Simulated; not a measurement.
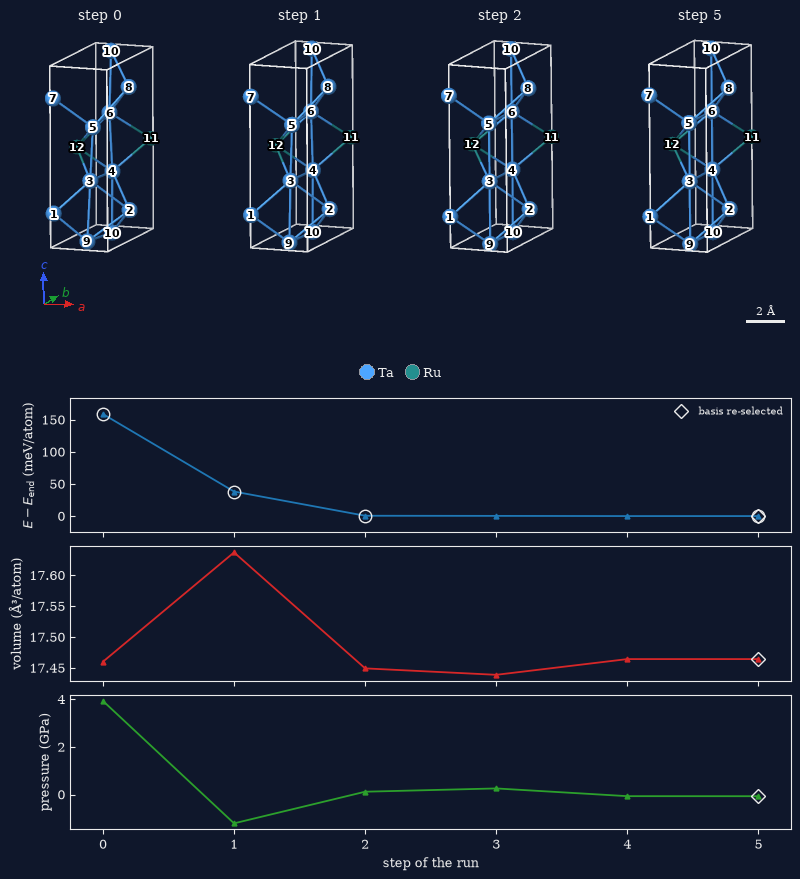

Frames of a relaxation of a crystal of Ta5Ru (a generated structure, set up in P1) (coarse preliminary run), marked on the history of the run. Style: ball-and-stick. Shown: the cell of the calculation, slightly off an axis.

Level of theory: DFT PBE, scalar-relativistic, plane waves, PAW.

The input:
```yaml
crystal:
  lattice:
    - [3.2598944279, 0.0079912609, 0.0216361394]
    - [0.0159825218, 6.5015770729, -0.0348471425]
    - [0.0665978733, -0.053631231, 9.8864276013]
  atoms:
    - { symbol: Ta, position: [0.0270911913, 0.036320846, 0.1844246651] }
    - { symbol: Ta, position: [-0.0143893478, 0.5005660049, 0.1645030303] }
    - { symbol: Ta, position: [0.4945896103, 0.2575140436, 0.3461831604] }
    - { symbol: Ta, position: [0.4903276323, 0.7461047457, 0.3362368164] }
    - { symbol: Ta, position: [0.5536890107, 0.2463449959, 0.6434856693] }
    - { symbol: Ta, position: [0.4543294957, 0.7316568937, 0.660286912] }
    - { symbol: Ta, position: [0.0443076275, 0.0083222903, 0.821398423] }
    - { symbol: Ta, position: [-0.0209154154, 0.5003647003, 0.842105747] }
    - { symbol: Ta, position: [0.4527913477, 0.2408950471, 0.0142332693] }
    - { symbol: Ta, position: [0.4715137867, 0.7523539333, -0.0022633961] }
    - { symbol: Ru, position: [-0.0226541554, -0.0183717486, 0.4972033838] }
    - { symbol: Ru, position: [0.0693192163, 0.4979282478, 0.4922023194] }
basis:
  ecutwfc: 420
kpoints:
  mp_grid: { grid: [6, 4, 2] }
hamiltonian:
  xc: pbe
scf:
  occupations: { method: gaussian, width: 0.2 }
  lower_state_search: "off"
output:
  forces: true
  stress: true
  eigenvalues: true
relax:
  adjacent_minimum: "off"
  f_tol: 0.025
  max_steps: 60
  cell: { stress_tol: 0.25 }
```

Run as
```bash
dft run input.yaml --threads 4 --pin off --max-ram 8192MiB --backend cpu --events-out ev --progress --plain --runs-dir out
```

Describe the path.

The atom that moves furthest relative to the cell is Ta1 (0.29 Å along [−2 −3 −1]). By element the largest moves are Ta 0.29 Å, Ru 0.24 Å. The drawn cell changes at constant volume: a 3.260 → 3.246 Å (−0.4 %), b 6.502 → 6.476 Å (−0.4 %), c 9.887 → 9.971 Å (+0.8 %), α 90.6° → 90.0°, β 89.2° → 90.0°, γ 89.7° → 90.0°. Near-neighbour distances that change, for instance: Ta1–Ta10 3.185 → 2.850 Å, Ta1–Ta9 2.555 → 2.849 Å, Ta5–Ta8 3.146 → 2.860 Å, Ta3–Ru12 2.515 → 2.786 Å. The space group (tolerance 0.01 Å) goes from P1 (No. 1) to P4/mmm (No. 123). The energy falls by 159 meV per atom in 4 accepted moves (5 points after the start). Largest force component: 3.6 eV/Å at the start, 0.016 eV/Å at the end. The pressure goes from 3.93 to −0.07 GPa. The SCF was repeated once at an unchanged geometry on a basis and grid sized afresh for the cell, which shifted the energy by less than 0.05 meV per atom at most. Energy changes below include the shifts from bases selected anew. From step 0 to 1: Ta1 moves most (0.20 Å), volume +1.0 %, energy −121 meV per atom. From step 1 to 2: Ru12 moves most (0.16 Å), volume −1.1 %, energy −37.7 meV per atom. From step 2 to 5: energy −0.5 meV per atom.

Timing: the PBE cell relaxation behind this (12 atoms in its input) took 91 s on 4 threads of Intel Xeon Platinum 8259CL (Skylake/Cascade Lake), with a peak memory of 1 GiB. The host was shared, and the program was a development build.
